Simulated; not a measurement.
# CH6B2O2: energies of removing a hydrogen

A script is to give energies of removing a hydrogen; the system is CH6B2O2. SMILES: COBBO.

Computed with an electronic-structure code, driven from Python. Level of theory: MP2/6-31G*.

**1. Starting point**

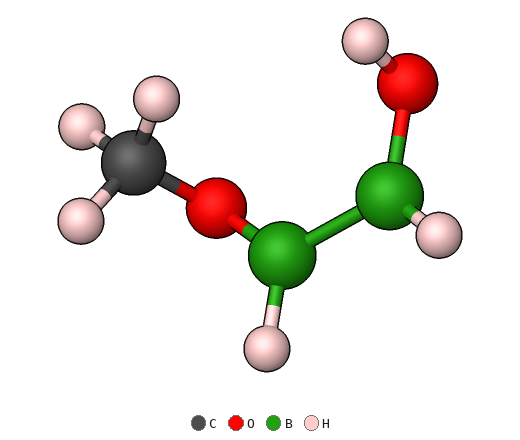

The structure that the script starts from, seen from a chosen angle (carbon dark grey, oxygen red, boron green, hydrogen pink).

The script holds or builds the structure itself.

**2. The code**

Contents of run_bde.py:

```python
import dft as az


def single_point(molecule, charge=0, unpaired=0):
    calc = (
        molecule.calculation()
        .basis(gaussian="6-31G*")
        .correlation("mp2")
    )
    if charge:
        calc = calc.charge(charge)
    if unpaired:
        calc = calc.spin("collinear", total=unpaired)
    return calc.run(threads=1).report["free_energy_ev"]

GEOMETRY = """
C    -1.39720   -0.19340    0.89010
O    -0.19010   -0.75630    1.05290
B     0.82160    0.18850    0.59060
B     1.51420    0.12510   -0.95120
O     0.90850   -0.87350   -1.90660
H    -1.54720    0.79190    1.49160
H    -1.62550    0.06930   -0.19170
H    -2.18680   -0.84070    1.21760
H     1.32040    0.97930    1.40920
H     2.30040    0.85310   -1.26370
H     0.14700   -0.40040   -2.31820
"""

def without(molecule, index):
    rest = az.Crystal.molecule()
    for i, site in enumerate(molecule.cartesian_sites):
        if i != index:
            rest = rest.atom(site.symbol, site.position_ang)
    return rest


def main() -> None:
    geometry = az.Crystal.molecule()
    for line in GEOMETRY.strip().splitlines():
        symbol, *xyz = line.split()
        geometry = geometry.atom(symbol, [float(v) for v in xyz])

    whole = single_point(geometry, 0)
    hydrogen = single_point(az.Crystal.molecule().atom("H", (0, 0, 0)), 0, 1)
    print(f"E(molecule) = {whole:.5f} eV, E(H) = {hydrogen:.5f} eV")
    for index in [7, 9, 10]:
        radical = single_point(without(geometry, index), 0, 1)
        print(f"H{index}: homolysis {96.485332 * (radical + hydrogen - whole):.1f} kJ/mol")
        anion = single_point(without(geometry, index), -1)
        print(f"H{index}: loss of a proton {96.485332 * (anion - whole):.1f} kJ/mol")


if __name__ == "__main__":
    main()
```

**3. What the engine is handed**

The package turns the script's settings into the engine's input (first run):

```yaml
crystal:
  periodic: [false, false, false]
  atoms:
    - { symbol: C, position_ang: [-1.3972, -0.1934, 0.8901] }
    - { symbol: O, position_ang: [-0.1901, -0.7563, 1.0529] }
    - { symbol: B, position_ang: [0.8216, 0.1885, 0.5906] }
    - { symbol: B, position_ang: [1.5142, 0.1251, -0.9512] }
    - { symbol: O, position_ang: [0.9085, -0.8735, -1.9066] }
    - { symbol: H, position_ang: [-1.5472, 0.7919, 1.4916] }
    - { symbol: H, position_ang: [-1.6255, 0.0693, -0.1917] }
    - { symbol: H, position_ang: [-2.1868, -0.8407, 1.2176] }
    - { symbol: H, position_ang: [1.3204, 0.9793, 1.4092] }
    - { symbol: H, position_ang: [2.3004, 0.8531, -1.2637] }
    - { symbol: H, position_ang: [0.147, -0.4004, -2.3182] }
basis:
  gaussian:
    orbitals: "6-31G*"
correlation:
  method: mp2
```

**4. Launch**

Started as:

```bash
python run_bde.py
```

Log:

```text
E(molecule) = -6559.28186 eV, E(H) = -13.55761 eV
H7: homolysis 423.0 kJ/mol
H7: loss of a proton 1711.8 kJ/mol
H9: homolysis 392.8 kJ/mol
H9: loss of a proton 1748.7 kJ/mol
H10: homolysis 363.4 kJ/mol
H10: loss of a proton 1489.7 kJ/mol
```

It took 29 s on 1 thread of Arm Neoverse N1, shared host; peak memory 0.26 GiB.

**5. Inputs of later runs**

The engine's inputs for some of the other runs:

Run 2, against run 1:

```diff
@@ -4,11 +4 @@
-    - { symbol: C, position_ang: [-1.3972, -0.1934, 0.8901] }
-    - { symbol: O, position_ang: [-0.1901, -0.7563, 1.0529] }
-    - { symbol: B, position_ang: [0.8216, 0.1885, 0.5906] }
-    - { symbol: B, position_ang: [1.5142, 0.1251, -0.9512] }
-    - { symbol: O, position_ang: [0.9085, -0.8735, -1.9066] }
-    - { symbol: H, position_ang: [-1.5472, 0.7919, 1.4916] }
-    - { symbol: H, position_ang: [-1.6255, 0.0693, -0.1917] }
-    - { symbol: H, position_ang: [-2.1868, -0.8407, 1.2176] }
-    - { symbol: H, position_ang: [1.3204, 0.9793, 1.4092] }
-    - { symbol: H, position_ang: [2.3004, 0.8531, -1.2637] }
-    - { symbol: H, position_ang: [0.147, -0.4004, -2.3182] }
+    - { symbol: H, position_ang: [0.0, 0.0, 0.0] }
@@ -17,0 +8,3 @@
+magnetization:
+  spin_polarized: true
+  initial_magnetization: 1.0
```

Run 4, against run 1:

```diff
@@ -11 +10,0 @@
-    - { symbol: H, position_ang: [-2.1868, -0.8407, 1.2176] }
@@ -17,0 +17 @@
+total_charge: -1.0
```

Run 5, against run 1:

```diff
@@ -13 +12,0 @@
-    - { symbol: H, position_ang: [2.3004, 0.8531, -1.2637] }
@@ -17,0 +17,3 @@
+magnetization:
+  spin_polarized: true
+  initial_magnetization: 1.0
```

**6. What the script built**

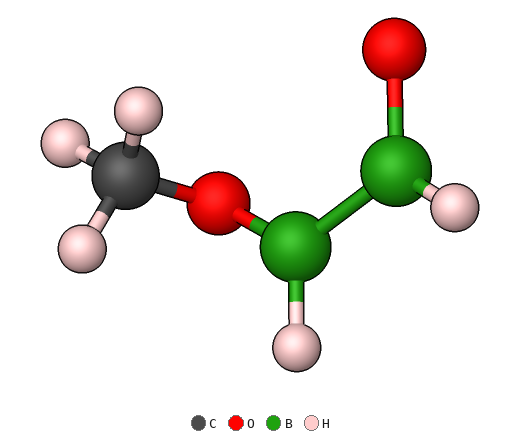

The system of run 8 as the script built it (10 atoms; carbon dark grey, oxygen red, boron green, hydrogen pink).

**7. The runs side by side**

From the records of these 8 runs:

| run | system | unpaired or total moment | energy (eV) | <S²> | iterations in all | CPU time (s) |
| --- | --- | --- | --- | --- | --- | --- |
| 1 | CH6B2O2 | not set | -6559.2819 | 0.00 | 12 | 2.1 |
| 2 | H | 1 | -13.5576 | 0.75 | 10 | 0.01 |
| 3 | CH5B2O2 | 1 | -6541.3402 | 0.76 | 28 | 3.9 |
| 4 | CH5B2O2, charge -1 | not set | -6541.5403 | 0.00 | 37 | 3.3 |
| 5 | CH5B2O2 | 1 | -6541.6531 | 0.76 | 39 | 4.5 |
| 6 | CH5B2O2, charge -1 | not set | -6541.1574 | 0.00 | 70 | 5.2 |
| 7 | CH5B2O2 | 1 | -6541.9577 | 0.76 | 88 | 6.8 |
| 8 | CH5B2O2, charge -1 | not set | -6543.8427 | 0.00 | 27 | 2.2 |

Totals carry meaning only in balanced differences at one level of theory.

**8. Summary of results**

| quantity | value |
| --- | --- |
| weakest bond to hydrogen among those tried (homolysis) | H10 (counted from 0), 363.4 kJ/mol |
| easiest loss of a proton among those tried | H10, 1489.7 kJ/mol |
| runs compared | 8 |

Atoms are numbered as in the script, from 0. The fragments aren't relaxed and zero-point energy is left out, so these aren't bond dissociation enthalpies. Losing a bare proton in the gas phase costs far more than homolysis, as charges must be parted. All 8 runs converged, in 10 to 88 cycles. Reading the output:
- The geometry is a force-field or estimated start, not a minimum of this method, and the basis set is short of its limit. All parts are taken at fixed geometry, without zero-point energy.
- Anions want diffuse functions, which this basis lacks.
